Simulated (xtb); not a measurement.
Geometry relaxation, with input and output: ZnClF (part 1 of 3)

System: ZnClF.
Method: GFN1-xTB (xtb 6.7.1 later snapshot).

The geometry comes from this level: GFN2-xTB.

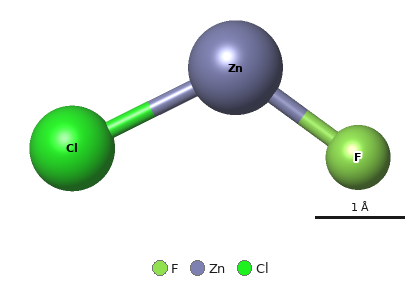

*The starting structure (ball-and-stick view, seen on its broad side). Sticks mark near contacts.*

**The input (start.xyz)**
```
3

F     -1.36563     0.33368    -0.74106
Zn     0.07457     0.64192     0.15166
Cl     1.29106    -0.97560     0.58941
```

**File input.inp**
```
$chrg 0
$spin 0
$end
```

Run on 1 thread of Arm Neoverse V1, 24 GiB of memory available, shared host.

Launched with:
```bash
xtb start.xyz --ohess vtight --input input.inp --gfn 1 -P 1 > start.out 2> xtb.err
```

**The program's output**
```
* xtb version 6.7.1
   ID    Z sym.   atoms
    1    9 F      1
    2   30 Zn     2
    3   17 Cl     3

           -------------------------------------------------
          |                Calculation Setup                |
           -------------------------------------------------

          program call               : xtb start.xyz --ohess vtight --input input.inp --gfn 1 -P 1
          coordinate file            : start.xyz
          omp threads                :                     1

           -------------------------------------------------
          |                 G F N 1 - x T B                 |
           -------------------------------------------------

      * Hamiltonian:
        H0-scaling (s, p, d)           1.850000    2.250000    2.000000
        zeta-weighting                 0.000000
      * Dispersion:
        s8                             2.400000
        a1                             0.630000
        a2                             5.000000
        s9                             0.000000
      * Repulsion:
        kExp                           1.500000
        rExp                           1.000000
      * Coulomb:
        alpha                          2.000000
        third order                    atomic
        anisotropic                    false
      * Halogen bond correction:
        rad-scale                      1.300000
        damping                        0.440000

          ...................................................
          :                      SETUP                      :
          :.................................................:
          :  # basis functions                  18          :
          :  # atomic orbitals                  17          :
          :  # shells                            7          :
          :  # electrons                        16          :
          :  # halogen bonds                     0          :
          :  max. iterations                   250          :
          :  Hamiltonian                  GFN1-xTB          :
          :  restarted?                      false          :
          :  GBSA solvation                  false          :
          :  PC potential                    false          :
          :  electronic temp.          300.0000000     K    :
          :  accuracy                    1.0000000          :
          :  -> integral cutoff          0.2500000E+02      :
          :  -> integral neglect         0.1000000E-07      :
          :  -> SCF convergence          0.1000000E-05 Eh   :
          :  -> wf. convergence          0.2000000E-04 e    :
          :  Broyden damping             0.4000000          :
          :  net charge                          0          :
          :  unpaired electrons                  0          :
          ...................................................

 iter      E             dE          RMSdq      gap      omega  full diag
   1    -10.2331132 -0.102331E+02  0.580E+00    3.73       0.0  T
   2    -10.2386918 -0.557858E-02  0.327E+00    3.45       1.0  T
   3    -10.2382816  0.410235E-03  0.881E-01    3.69       1.0  T
   4    -10.2389112 -0.629630E-03  0.874E-02    3.51       1.0  T
   5    -10.2389284 -0.171906E-04  0.741E-03    3.53       7.8  T
   6    -10.2389284  0.267754E-08  0.105E-03    3.53      55.2  T
   7    -10.2389284 -0.441354E-08  0.686E-05    3.53     841.6  T
   8    -10.2389284 -0.172165E-10  0.166E-06    3.53   34783.8  T

   *** convergence criteria satisfied after 8 iterations ***

         #    Occupation            Energy/Eh            Energy/eV
      -------------------------------------------------------------
         1        2.0000           -0.9090530             -24.7366
         2        2.0000           -0.7519965             -20.4629
         3        2.0000           -0.5208398             -14.1728
         4        2.0000           -0.4833547             -13.1528
         5        2.0000           -0.4800165             -13.0619
         6        2.0000           -0.4685188             -12.7490
         7        2.0000           -0.4655109             -12.6672
         8        2.0000           -0.4622994             -12.5798 (HOMO)
         9                         -0.3324282              -9.0458 (LUMO)
        10                         -0.1710364              -4.6541
        11                         -0.0793597              -2.1595
        12                         -0.0423439              -1.1522
        13                         -0.0423327              -1.1519
       ...                                ...                  ...
        17                          0.0891811               2.4267
      -------------------------------------------------------------
                  HL-Gap            0.1298712 Eh            3.5340 eV
             Fermi-level           -0.3973638 Eh          -10.8128 eV

 SCC (total)                   0 d,  0 h,  0 min,  0.002 sec
 SCC setup                      ...        0 min,  0.000 sec (  3.059%)
 Dispersion                     ...        0 min,  0.000 sec (  1.431%)
 classical contributions        ...        0 min,  0.000 sec (  0.288%)
 integral evaluation            ...        0 min,  0.000 sec ( 23.469%)
 iterations                     ...        0 min,  0.001 sec ( 42.579%)
 molecular gradient             ...        0 min,  0.000 sec ( 23.185%)
 printout                       ...        0 min,  0.000 sec (  5.353%)

         :::::::::::::::::::::::::::::::::::::::::::::::::::::
         ::                     SUMMARY                     ::
         :::::::::::::::::::::::::::::::::::::::::::::::::::::
         :: total energy             -10.228937864303 Eh    ::
         :: gradient norm              0.017143743339 Eh/a0 ::
         :: HOMO-LUMO gap              3.533974842659 eV    ::
         ::.................................................::
         :: SCC energy               -10.238928377231 Eh    ::
         :: -> electrostatic           0.050656889439 Eh    ::
         :: repulsion energy           0.010575800861 Eh    ::
         :: dispersion energy         -0.000585287932 Eh    ::
         :: halogen bond corr.         0.000000000000 Eh    ::
         :: add. restraining           0.000000000000 Eh    ::
         :: total charge              -0.000000000000 e     ::
         :::::::::::::::::::::::::::::::::::::::::::::::::::::

      -----------------------------------------------------------
     |                   =====================                   |
     |                        A N C O P T                        |
     |                   =====================                   |
     |               Approximate Normal Coordinate               |
     |                Rational Function Optimizer                |
      -----------------------------------------------------------

          ...................................................
          :                      SETUP                      :
          :.................................................:
          :   optimization level         verytight          :
          :   max. optcycles                   200          :
          :   ANC micro-cycles                  20          :
          :   degrees of freedom                 3          :
          :.................................................:
          :   RF solver                   davidson          :
          :   write xtbopt.log                true          :
          :   linear?                        false          :
          :   energy convergence         0.1000000E-06 Eh   :
          :   grad. convergence          0.2000000E-03 Eh/α :
          :   maximum RF displ.          1.0000000          :
          :   Hlow (freq-cutoff)         0.1000000E-01      :
          :   Hmax (freq-cutoff)         5.0000000          :
          :   S6 in model hess.         20.0000000          :
          ...................................................

generating ANC from exact Hessian ...
Using Lindh-Hessian (1995)
 Shifting diagonal of input Hessian by    0.0000000000000000
 Lowest  eigenvalues of input Hessian
    0.000000    0.000000    0.000000    0.000000    0.000000    0.000000
    0.019290    0.265617    1.070976
 Highest eigenvalues
    0.000000    0.000000    0.000000    0.019290    0.265617    1.070976

........................................................................
.............................. CYCLE    1 ..............................
........................................................................

 iter      E             dE          RMSdq      gap      omega  full diag
   1    -10.2389284 -0.102389E+02  0.276E-07    3.53       0.0  T
   2    -10.2389284 -0.124345E-13  0.823E-08    3.53  100000.0  T
   3    -10.2389284  0.106581E-13  0.370E-08    3.53  100000.0  T
     SCC iter.                  ...        0 min,  0.000 sec
     gradient                   ...        0 min,  0.000 sec
 * total energy  :   -10.2289379 Eh     change        0.1776357E-14 Eh
   gradient norm :     0.0171437 Eh/α   predicted     0.0000000E+00 (-100.00%)
   displ. norm   :     0.3360440 α      lambda       -0.2997329E-02
   maximum displ.:     0.3336965 α      in ANC's #1, #2, #3, ...

........................................................................
.............................. CYCLE    2 ..............................
........................................................................

 iter      E             dE          RMSdq      gap      omega  full diag
   1    -10.2416622 -0.102417E+02  0.116E-01    3.79       0.0  T
   2    -10.2416875 -0.253301E-04  0.415E-02    3.76       1.4  T
   3    -10.2416903 -0.276614E-05  0.230E-02    3.77       2.5  T
   4    -10.2416903 -0.783474E-07  0.381E-03    3.77      15.2  T
   5    -10.2416904 -0.118265E-07  0.323E-05    3.77    1788.6  T
   6    -10.2416904 -0.291323E-12  0.140E-05    3.77    4136.2  T
     SCC iter.                  ...        0 min,  0.000 sec
     gradient                   ...        0 min,  0.000 sec
 * total energy  :   -10.2311340 Eh     change       -0.2196116E-02 Eh
   gradient norm :     0.0158254 Eh/α   predicted    -0.1667902E-02 ( -24.05%)
   displ. norm   :     0.2880416 α      lambda       -0.1568021E-02
   maximum displ.:     0.2830735 α      in ANC's #1, #2, #3, ...

........................................................................
.............................. CYCLE    3 ..............................
........................................................................

 iter      E             dE          RMSdq      gap      omega  full diag
   1    -10.2427789 -0.102428E+02  0.707E-02    3.95       0.0  T
   2    -10.2427904 -0.115889E-04  0.291E-02    3.92       2.0  T
   3    -10.2427917 -0.120640E-05  0.145E-02    3.93       4.0  T
   4    -10.2427917 -0.509856E-08  0.250E-03    3.93      23.1  T
   5    -10.2427917 -0.545934E-08  0.603E-05    3.93     958.2  T
   6    -10.2427917  0.870415E-13  0.670E-06    3.93    8611.6  T
     SCC iter.                  ...        0 min,  0.000 sec
     gradient                   ...        0 min,  0.000 sec
 * total energy  :   -10.2322325 Eh     change       -0.1098533E-02 Eh
   gradient norm :     0.0169549 Eh/α   predicted    -0.8490572E-03 ( -22.71%)
   displ. norm   :     0.1922751 α      lambda       -0.8881594E-03
   maximum displ.:     0.1801573 α      in ANC's #1, #2, #3, ...

........................................................................
.............................. CYCLE    4 ..............................
........................................................................

 iter      E             dE          RMSdq      gap      omega  full diag
   1    -10.2439179 -0.102439E+02  0.652E-02    4.09       0.0  T
   2    -10.2439254 -0.750508E-05  0.263E-02    4.07       2.2  T
   3    -10.2439261 -0.723201E-06  0.152E-02    4.08       3.8  T
   4    -10.2439261 -0.274068E-07  0.100E-03    4.08      57.7  T
   5    -10.2439261 -0.148489E-08  0.211E-05    4.08    2742.4  T
   6    -10.2439261  0.888178E-14  0.321E-06    4.08   18006.4  T
     SCC iter.                  ...        0 min,  0.000 sec
     gradient                   ...        0 min,  0.000 sec
 * total energy  :   -10.2329185 Eh     change       -0.6860109E-03 Eh
   gradient norm :     0.0166666 Eh/α   predicted    -0.4604959E-03 ( -32.87%)
   displ. norm   :     0.2104422 α      lambda       -0.1137490E-02
   maximum displ.:     0.1797995 α      in ANC's #1, #2, #3, ...

........................................................................
.............................. CYCLE    5 ..............................
........................................................................
```

Time and hardware: the xtb run behind this (3 atoms in its input) took 0.06 s of wall time on one thread of Arm Neoverse V1. The machine was shared, so the time is rough.
